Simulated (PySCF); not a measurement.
Single-point calculation, with input and output: HfN4H8

System: HfN4H8 (Hf(NH2)4).
Method: RKS PBE0, Hf def2-SVP with ECP60, N def2-SVP, H def2-SVP; non-relativistic Hamiltonian with a scalar-relativistic core potential; density fitting (PySCF 2.14.0).

It belongs to a series of runs on one base structure; here: grid = [30, 86].

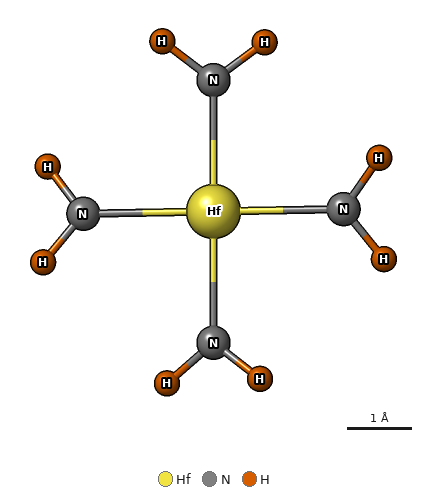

The input geometry (ball-and-stick view, seen at a tilt). Sticks mark near contacts.

**Input file**
```python
mol = gto.M(atom='''
Hf     0.00000     0.00000     0.00000
N      2.09414     0.00000    -0.00000
H      2.70584     0.78589     0.21582
H      2.70584    -0.78589    -0.21582
N     -0.00000     2.09414     0.00000
H     -0.78589     2.70584     0.21582
H      0.78589     2.70584    -0.21582
N     -2.09414    -0.00000     0.00000
H     -2.70584    -0.78589     0.21582
H     -2.70584     0.78589    -0.21582
N      0.00000    -2.09414    -0.00000
H      0.78589    -2.70584     0.21582
H     -0.78589    -2.70584    -0.21582''',
    basis={'Hf': 'def2-SVP', 'N': 'def2-SVP', 'H': 'def2-SVP'},
    ecp={'Hf': 'def2-SVP'},
    charge=0, spin=0)
mf = dft.RKS(mol, xc='PBE0')
mf.grids.atom_grid = (30, 86)  # f atoms: at least (60, 302), unpruned
mf = mf.density_fit()  # Hf def2-universal-JKFIT, N def2-universal-JKFIT, H def2-universal-JKFIT
mf.conv_tol = 1e-08; mf.max_cycle = 55
mf.kernel(dm0)
```

The script is an equivalent of the set-up of the self-consistent field. The run itself was carried out by a driver, which started from the orbitals of the step before it where there was one and computed the further properties.

Command:
```bash
OMP_NUM_THREADS=2 python <driver script>
```

**What the program printed**
```
init E= -277.481744105465
  HOMO = -0.220130183930062  LUMO = -0.201975771720702  gap/eV = 0.49401
cycle= 1 E= -271.034571633366  delta_E= 6.45  |g|= 1.32  |ddm|= 3.79
  HOMO = -0.271217915021637  LUMO = 0.0157766017193275  gap/eV = 7.80952
cycle= 2 E= -270.865802631746  delta_E= 0.169  |g|= 1.54  |ddm|= 2.45
  HOMO = -0.191708265896844  LUMO = -0.0383761951785733  gap/eV = 4.17238
cycle= 3 E= -271.466971031647  delta_E= -0.601  |g|= 0.238  |ddm|= 1.39
  HOMO = -0.231775283906485  LUMO = -0.0826578515339698  gap/eV = 4.05769
cycle= 4 E= -271.480592298185  delta_E= -0.0136  |g|= 0.08  |ddm|= 0.406
  HOMO = -0.223017307800776  LUMO = -0.0726179657958141  gap/eV = 4.09257
cycle= 5 E= -271.482214845177  delta_E= -0.00162  |g|= 0.00258  |ddm|= 0.0964
  HOMO = -0.222908424329002  LUMO = -0.072199246592751  gap/eV = 4.10101
cycle= 6 E= -271.48221836044  delta_E= -3.52e-06  |g|= 0.00153  |ddm|= 0.00594
  HOMO = -0.222917935915261  LUMO = -0.0724027162022072  gap/eV = 4.09573
cycle= 7 E= -271.482219167977  delta_E= -8.08e-07  |g|= 0.000188  |ddm|= 0.00224
  HOMO = -0.22291735876424  LUMO = -0.0724285808480811  gap/eV = 4.09501
cycle= 8 E= -271.482219191496  delta_E= -2.35e-08  |g|= 2.66e-05  |ddm|= 0.000508
  HOMO = -0.222915757894421  LUMO = -0.0724242208737529  gap/eV = 4.09508
cycle= 9 E= -271.4822191919  delta_E= -4.05e-10  |g|= 1.86e-06  |ddm|= 6.74e-05
  HOMO = -0.222915421536905  LUMO = -0.0724234667835439  gap/eV = 4.09509
```

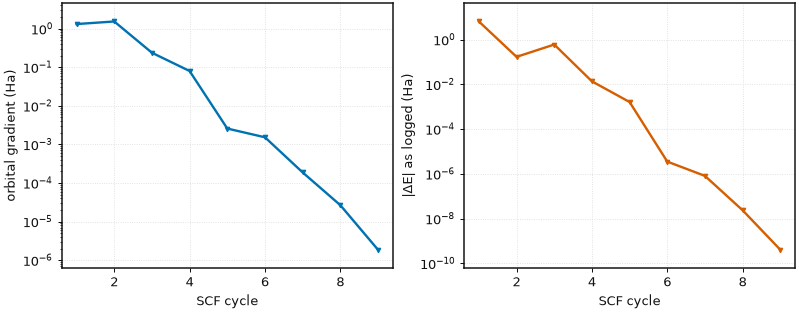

Convergence of the self-consistent field: orbital gradient and size of the energy change against the SCF cycle. The residual falls almost steadily, with no more than small rises.

```
Extra cycle  E= -271.482219191902  delta_E= -1.48e-12  |g|= 2.24e-06  |ddm|= 6.52e-06
converged SCF energy = -271.482219191902
```

**Summary**

| quantity | value |
| --- | --- |
| outcome | converged |
| total energy | −271.482219 hartree |
| HOMO | −6.07 eV |
| LUMO | −1.97 eV |
| largest force (length of the vector) | 0.106 eV/Å |
| dipole moment | 0.00 D |
| hardware | 2 threads of Arm Neoverse V1, 24 GiB of memory available, shared host |
| wall time | 4.8 s (CPU time 9.5 s) |
| peak memory | 3.2 GiB |

**Notes**

Settings chosen away from the usual ones: grid = [30, 86]. These settings are looser than, or depart from, a standard set-up, so the numbers are not reference values for this system.
